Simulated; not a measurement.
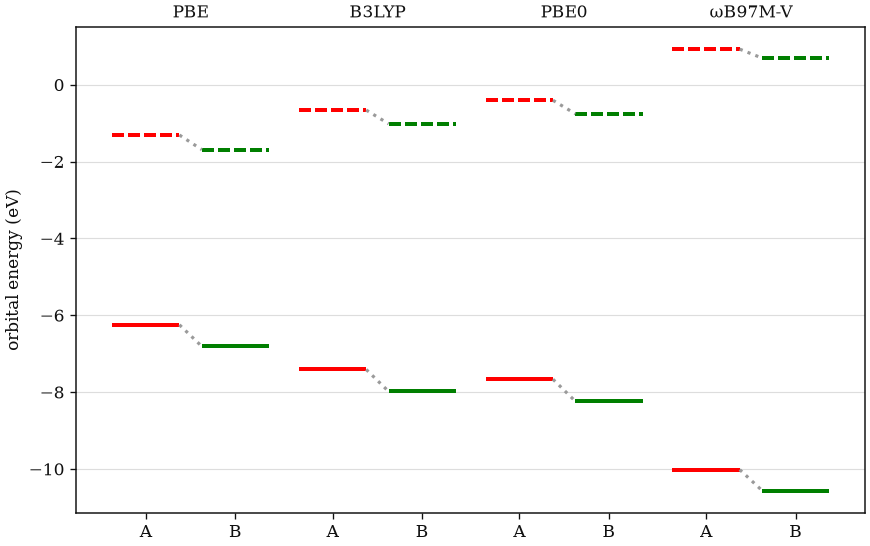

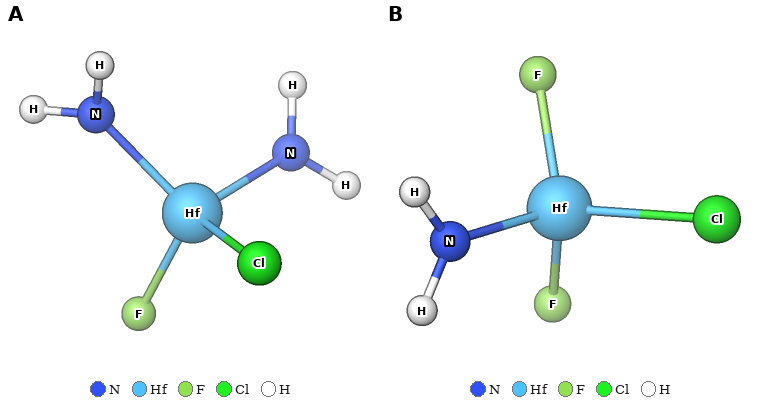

One change: A, HfN₂H₄ClF (SMILES [NH2][Hf]([NH2])([F])[Cl]), becomes B, HfNH₂ClF₂ (SMILES [NH2][Hf]([F])([F])[Cl]). NH₂ on Hf is replaced by F. HOMO (solid) and LUMO (dashed) computed in def2-TZVPP at PBE0-D4/def2-TZVP geometries, both minima by their frequencies, gas phase. Empty levels above zero depend strongly on the basis.

### What does the change do to HOMO and LUMO?

PBE: the HOMO falls by 0.56 eV, the LUMO falls by 0.38 eV, and the separation goes from 4.94 to 5.12 eV. B3LYP: the HOMO falls by 0.57 eV, the LUMO falls by 0.36 eV, and the separation goes from 6.75 to 6.97 eV. PBE0: the HOMO falls by 0.57 eV, the LUMO falls by 0.35 eV, and the separation goes from 7.26 to 7.48 eV. ωB97M-V: the HOMO falls by 0.55 eV, the LUMO falls by 0.23 eV, and the separation goes from 10.94 to 11.26 eV.

### Do the functionals agree on the effect?

They agree on the direction for both levels; the HOMO shift lies between −0.57 and −0.55 eV and the LUMO shift between −0.38 and −0.23 eV, while the separations themselves differ by up to 6.1 eV between functionals.

Note: core potentials past krypton; spin-orbit coupling is left out, and with Hf it can shift these values.
